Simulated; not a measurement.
```xyz
19

C     2.0192   -0.1466   -1.5477
N     1.1302    0.0016   -0.4262
C     1.8270    0.2110    0.8141
In   -0.8637   -0.0981   -0.6063
C    -2.1486   -0.3811   -2.2730
O    -1.7579    0.1321    1.1632
Si   -1.5413    0.2899    2.7555
H     1.4656   -0.3017   -2.4778
H     2.6525    0.7436   -1.6867
H     2.6977   -1.0049   -1.4219
H     2.4916   -0.6330    1.0550
H     1.1314    0.3285    1.6468
H     2.4534    1.1156    0.7781
H    -2.8217    0.4727   -2.3488
H    -1.5780   -0.4785   -3.1952
H    -2.7412   -1.2818   -2.1140
H    -2.8574    0.3295    3.4536
H    -0.8050    1.5445    3.1005
H    -0.7539   -0.8434    3.3309
```

Geometry: PBE0-D4/def2-TZVP; core potentials replace the inner electrons of In.

Level of theory: RKS PBE0-D4/def2-TZVPP.

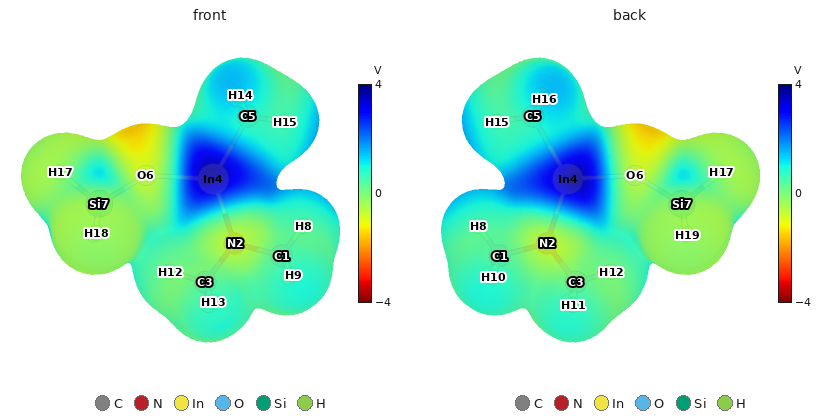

C3H12InNOSi. The electrostatic potential painted on the density surface at 0.004 e/bohr³, seen from the front and from behind; the colour scale runs from red (negative) to blue (positive).

**Which sites attract a positive test charge, and which a negative one?**

A positive charge is drawn to the negative regions and a negative charge to the positive ones. The most negative region (about −1.5 V) lies over O6, the most positive (about +3.5 V) over In4. O6 is a likely acceptor of a hydrogen bond.

Run time: the PBE0-D4/def2-TZVPP single point behind this (19 atoms in its input) took 10 s of wall time on one NVIDIA H100 GPU, with 2 threads of AMD EPYC 7R13. Launch command: `dft run in.yaml --threads 2 --pin off --events-out ev --progress --plain --max-ram 32768MiB --backend cuda --devices 0, --max-vram 18GiB`. The host and GPU were shared with other jobs. The program was a development build.
